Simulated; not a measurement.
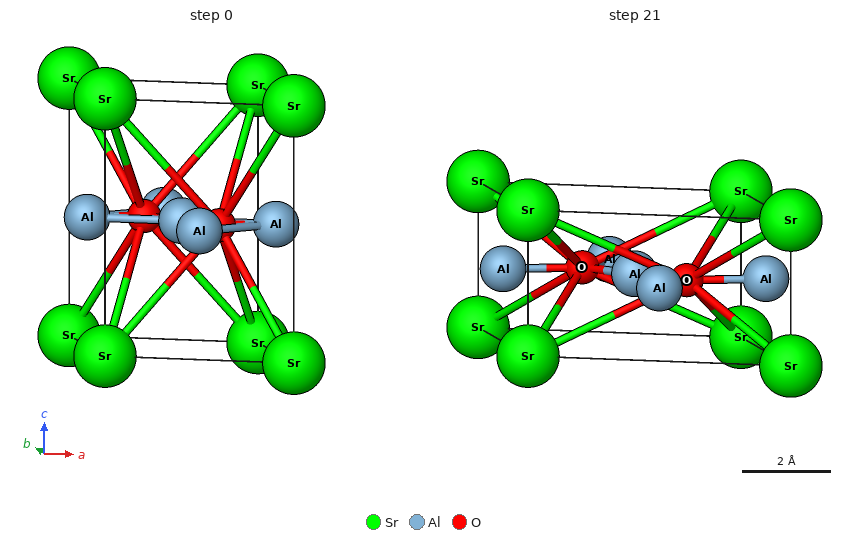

The structure of solid SrAl3O2 (a generated structure, set up in P6/mmm) (coarse preliminary run) before (left) and after (right) a relaxation, at one scale.

Style: ball-and-stick. Shown: the cell of the calculation, slightly off an axis.

All numbers below come from DFT PBE, scalar-relativistic, plane waves, PAW. (plane-wave cutoff 420 eV; k-point mesh 6 × 6 × 4; occupations gaussian; smearing width 0.1 eV; no spin polarisation; cell and atoms relaxed; force threshold 0.04 eV/Å; at most 70 steps)

What changed between the two?

No atom moves by more than 0.005 Å relative to the cell. Cell: a = b 4.593 → 6.393 Å (+39.2 %), c 5.925 → 3.359 Å (−43.3 %). Volume +9.8 %. Some distances before and after: Sr–Sr 5.925 → 3.359 Å, Al–Al 2.297 → 3.196 Å, Al–O 1.326 → 1.845 Å, O–Sr 3.976 → 4.055 Å. Near contacts open: Al–Al (2.30 → 3.20 Å). The space group stays P6/mmm (No. 191). The energy falls by 31.668 eV per cell of the calculation in 19 accepted moves (21 points after the start). All forces vanish by symmetry, so only the cell relaxes. The pressure goes from 128.94 to 0.10 GPa. At 2 points the geometry stayed and the basis and grid were re-selected for the new cell (energy shift of 1.595 eV per cell of the calculation at most each time). Cost: 2 min on 1 thread of Intel(R) Xeon(R) Processor @ 2.70GHz (shared host), peak memory 0.41 GiB.
